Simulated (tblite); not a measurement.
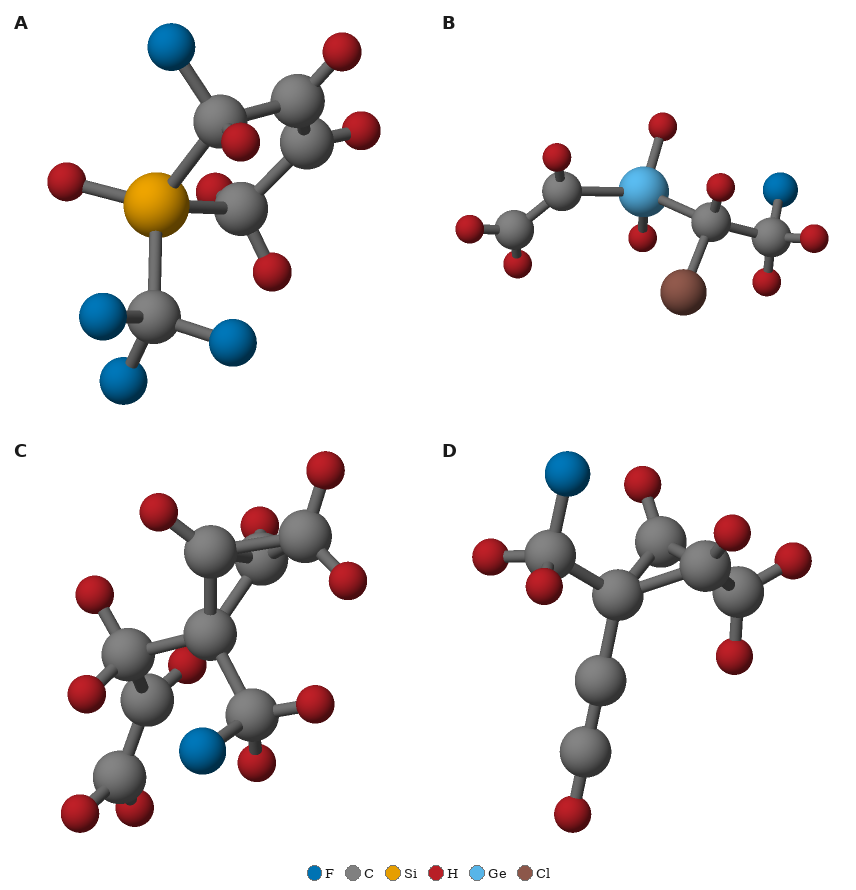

Figure made from data computed with tblite.

Match each picture to its SMILES.
(1) C=[CH][GeH2][C@@H](Cl)CF
(2) C#C[C@]1(CF)[C@@H]2C[C@@H]21
(3) F[C@@H]1C=CC[Si@H]1C(F)(F)F
(4) C=CC[C@@]1(CF)[C@@H]2C[C@@H]21

Answer. A is (3), B is (1), C is (4), D is (2).

Timing: 4 timed runs behind this (inputs of 15 to 20 atoms) needed 0.69 to 1.2 s of wall time each, on one thread of Arm Neoverse N1. The hosts were shared with other jobs, which can slow a run.
